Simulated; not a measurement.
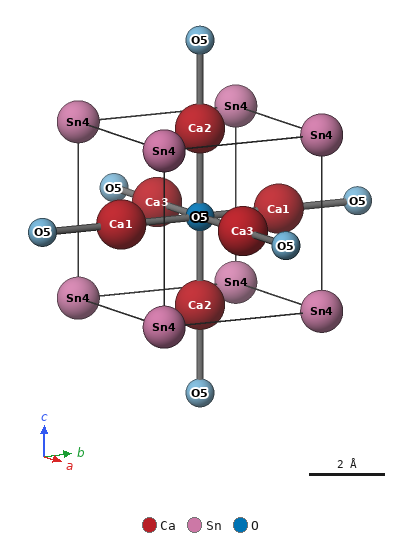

**Figure 1.** The input geometry (ball-and-stick view of the cell of the calculation, seen at an oblique angle; neighbours outside the cell are drawn fainter; atoms are numbered from 1 in the order of the input).

## Single-point calculation, with input and output: Ca₃SnO

System: Ca₃SnO (5 atoms in the cell).
Method: DFT, PBE, plane waves, PAW, no spin polarisation.

The structure was made by a generator, so it may or may not be a known phase. Figures and captions count atoms from 1; the log counts them from 0 in places.

Input
```yaml
crystal:
  lattice:
    - [4.8448503808, 0.0, 0.0]
    - [0.0, 4.8448503808, 0.0]
    - [0.0, 0.0, 4.8448503808]
  atoms:
    - { symbol: Ca, position: [0.5, 0.0, 0.5] }
    - { symbol: Ca, position: [0.5, 0.5, 0.0] }
    - { symbol: Ca, position: [0.0, 0.5, 0.5] }
    - { symbol: Sn, position: [0.0, 0.0, 0.0] }
    - { symbol: O, position: [0.5, 0.5, 0.5] }
basis:
  ecutwfc: 420
kpoints:
  mp_grid: { grid: [8, 8, 8] }
hamiltonian:
  xc: pbe
scf:
  occupations: { method: gaussian, width: 0.1 }
output:
  forces: true
  eigenvalues: true
  stress: true
accuracy: medium
```

Launch command:
```bash
dft run input.yaml --threads 1 --pin off --max-ram 2560MiB --backend cpu --events-out ev --progress --plain --runs-dir out
```

Output
```
Engine: dft, aarch64-unknown-linux-gnu
Pseudopotentials: kind: paw
Pseudopotential: Ca, paw, valence charge 10, recommended cutoff 420 eV (normal), Ca.paw
Pseudopotential: Sn, paw, valence charge 14, recommended cutoff 420 eV (normal), Sn.paw
Pseudopotential: O, paw, valence charge 6, recommended cutoff 420 eV (normal), O.paw
Functional definition: PBE
  parameter kappa = 0.804
  parameter beta = 0.06672455060314922
  exchange = pbe_x(kappa = kappa, mu = beta*pi^2/3)
  correlation = pbe_c(beta = beta)
Crystal: 5 atoms, lattice volume = 113.721 Å³
Basis set: ecut = 420 eV, 2205 PW (Γ), exchange–correlation on 72×72×72 points (8 copies of the dense FFT grid, shifted against one another)
Bands: 30, of which v1, the nominal top of the filled ones, is band 25 counted from 1 (24 counted from 0)
Symmetry: 48 space group operations
Space group: Pm-3m (ITA 221), of the structure as read, at distance tolerance 4.8e-5 Å
k-points: 35 of 512
Non-local potential: Ca, projectors of the file, l = 0: 3, l = 1: 2, l = 2: 2
Non-local potential: Sn, projectors of the file, l = 0: 2, l = 1: 2, l = 2: 2, l = 3: 2
Non-local potential: O, projectors of the file, l = 0: 2, l = 1: 2, l = 2: 1
PAW form: soft (Blöchl's): semilocal exchange-correlation on the pseudo side does not see the compensation charge
PAW one-centre angular grid: Ca, 110 points (default); XC on 64 Gauss nodes
PAW one-centre angular grid: Sn, 590 points (default); XC on 64 Gauss nodes
PAW one-centre angular grid: O, 110 points (default); XC on 64 Gauss nodes
Initial density: superposition of atomic densities (neutral atoms: chi_scale 0, normalization atom), corrected by the library's trained network
Initial wavefunctions: pseudopotential atomic-orbital guess
Functional: x = pbe(κ = 0.804, μ = 0.2195149727645171), c = pbe(β = 0.06672455060314922)
SCF iter   1: F=—  HF=-12047.878604 eV  |F-HF|=—  |Δ(HF+E_count)|=         —  Δρ=9.74e-4  dr2=1.74e-3  ethr=1.77e-3  ⟨swp⟩=9.1  Hψ=5282  notcnv=0
preconditioner: auto → Kerker (q_TF=auto, 2.379 Å⁻¹)  [metal: Δε(μ)=0.083 eV  Ē_g=17.626 eV  σ=0.100 eV  W_gap=0.44  n_scr=26 (ndim 8)  ℏωp=23.1 eV  f_vac=0.000  D(μ)=0.17/eV (n_scr^D=0)]
SCF iter   2: F=—  HF=-12047.879811 eV  |F-HF|=—  |Δ(HF+E_count)|=   1.21e-3  Δρ=6.21e-4  dr2=5.44e-4  ethr=3.47e-6  ⟨swp⟩=3.1  Hψ=2383  notcnv=0  defer=1
SCF iter   3: F=—  HF=-12047.879846 eV  |F-HF|=—  |Δ(HF+E_count)|=   3.51e-5  Δρ=3.43e-4  dr2=1.87e-4  ethr=1.09e-6  ⟨swp⟩=2.0  Hψ=1212  notcnv=0  defer=4
SCF iter   4: F=—  HF=-12047.879867 eV  |F-HF|=—  |Δ(HF+E_count)|=   2.11e-5  Δρ=1.20e-4  dr2=3.39e-5  ethr=3.73e-7  ⟨swp⟩=2.0  Hψ=1123  notcnv=0  defer=3
SCF iter   5: F=—  HF=-12047.879918 eV  |F-HF|=—  |Δ(HF+E_count)|=   5.12e-5  Δρ=3.92e-5  dr2=2.58e-6  ethr=6.77e-8  ⟨swp⟩=2.4  Hψ=1798  notcnv=0  defer=3
SCF iter   6: F=—  HF=-12047.879918 eV  |F-HF|=—  |Δ(HF+E_count)|=   2.73e-7  Δρ=1.61e-5  dr2=5.67e-7  ethr=5.15e-9  ⟨swp⟩=2.0  Hψ=1407  notcnv=0  defer=3
SCF iter   7: F=-12047.879918 eV  HF=-12047.879918 eV  |F-HF|=5.32e-9  |Δ(HF+E_count)|=   7.76e-8  Δρ=4.37e-6  dr2=3.59e-8  ethr=2.00e-10  ⟨swp⟩=7.7  Hψ=5167  notcnv=0
SCF 1 converged in 7 iterations: F = -12047.879918 eV  dr2 = 3.59e-8
  greatest PAW one-centre occupation: 0.995 electrons in one spin orbital (limit 2), on the Ca atom at site 0 (counted from 0), in its partial waves of l = 0
```

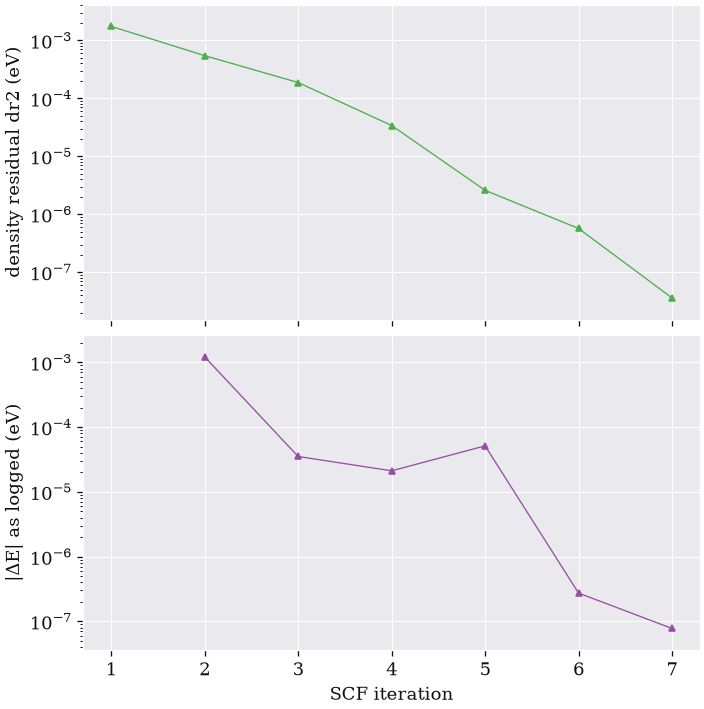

**Figure 2.** Convergence of the self-consistent field: density residual dr2 and size of the energy change against the SCF iteration. The residual falls at every step.

```
SCF converged after 7 iterations
Free energy (F): -12047.879918 eV
Harris-Foulkes:  -12047.879918 eV  (|F-HF|=5.32e-9)
Internal energy: -12047.879077 eV  (E = F + TS)
E sigma→0 (E₀):  -12047.879497 eV
Entropy (-TS):   -0.000842 eV (-0.168 meV/atom)
Fermi energy:    9.275110 eV
--- Per-component energies (eV) ---
  E_band       = -481.296129
  E_kinetic    = 1200.113084
  E_local      = -3350.555581  (includes V_loc(G=0)·N_el)
  E_nonlocal   = 206.734295
  E_hartree    = 1378.968459
  E_xc         = -870.280856
  E_vxc        = -707.083761  (∫ρ·V_xc dr)
  E_paw        = -6871.610243  (= ΣΔE_a)
  E_vpaw       = -588.443701  (= ΣTr[D̂ρ^β])
  E_aug_tail   = 0.002394  (compensation charges beyond the density's cutoff)
  E_ewald      = -3741.250628
  E_smearing   = -0.000842  (= −TS)
  E_closure    = 0.000000  (closes the sum)
  Σ components = -12047.879918   (vs F -12047.879918, Δ=0.00e0)
--- Forces (eV/Å), atoms counted from 1 ---
  atom   1  Ca     0.00000000    -0.00000000    -0.00000000
  atom   2  Ca     0.00000000    -0.00000000     0.00000000
  atom   3  Ca     0.00000000     0.00000000     0.00000000
  atom   4  Sn    -0.00000000    -0.00000000     0.00000000
  atom   5  O      0.00000000     0.00000000    -0.00000000
  max |Σ_I F_I| component: 1.47e-28 eV/Å
--- Stress (GPa, compression-positive) ---
       -0.030761       0.000000       0.000000
        0.000000      -0.030761       0.000000
        0.000000       0.000000      -0.030761
  P = ⅓ Tr σ = -0.0308 GPa (-0.308 kbar)
--- Band table (eV; the first three rows and the last of 35) ---
  k-point 0: bands = ["-32.1304", "-32.0491", "-32.0491", "-13.3336", "-13.3336", "-13.3336", "-13.1018", "-13.1018", "-13.1018", "-12.9727", "-12.9727", "-12.9727", "-11.2313", "-11.2313", "-11.2313", "-11.2238", "-11.2238", "-9.4819", "1.7018", "5.2026", "5.2026", "5.2026", "9.2344", "9.2344", "9.3297", "9.3297", "9.3297", "10.0654", "10.0654", "10.0654"]
  k-point 1: bands = ["-32.1277", "-32.0517", "-32.0490", "-13.3321", "-13.3259", "-13.3259", "-13.1048", "-13.1048", "-13.1036", "-13.0020", "-12.9783", "-12.9783", "-11.2313", "-11.2301", "-11.2301", "-11.2232", "-11.2229", "-9.4314", "1.7683", "5.0754", "5.1878", "5.1878", "8.2460", "9.0657", "9.0657", "9.3472", "9.9298", "10.1164", "10.4380", "10.4380"]
  k-point 2: bands = ["-32.1200", "-32.0592", "-32.0489", "-13.3262", "-13.3055", "-13.3055", "-13.1139", "-13.1139", "-13.1079", "-13.0728", "-12.9921", "-12.9921", "-11.2312", "-11.2274", "-11.2274", "-11.2216", "-11.2207", "-9.3109", "1.9422", "4.7972", "5.1528", "5.1528", "7.1882", "8.7226", "8.7226", "9.6615", "10.2567", "10.4223", "11.0950", "11.0950"]
  k-point 34: bands = ["-32.0750", "-32.0750", "-32.0750", "-13.8694", "-13.2931", "-13.2931", "-13.2931", "-12.9887", "-12.9887", "-12.9887", "-12.9527", "-12.9527", "-11.2325", "-11.2325", "-11.2325", "-11.2177", "-11.2177", "-8.5999", "2.6714", "4.0612", "4.0612", "4.0612", "7.6586", "7.6586", "7.6586", "10.2538", "10.2538", "10.2538", "11.9247", "11.9247"]
```

Summary

```tsv
quantity	value
outcome	converged
space group (tolerance 0.01 Å)	Pm-3m (221)
electrons treated	50
free energy	−12047.8799 eV
Fermi energy	9.275 eV
gap on the k-point mesh	none (metallic)
pressure	−0.03 GPa
largest force (length of the vector)	under 0.001 eV/Å
hardware	1 thread of Arm Neoverse V1, 24 GiB of memory available, shared host
wall time	8.5 s
peak memory	0.39 GiB
```

Settings chosen away from the usual ones: accuracy set to medium.
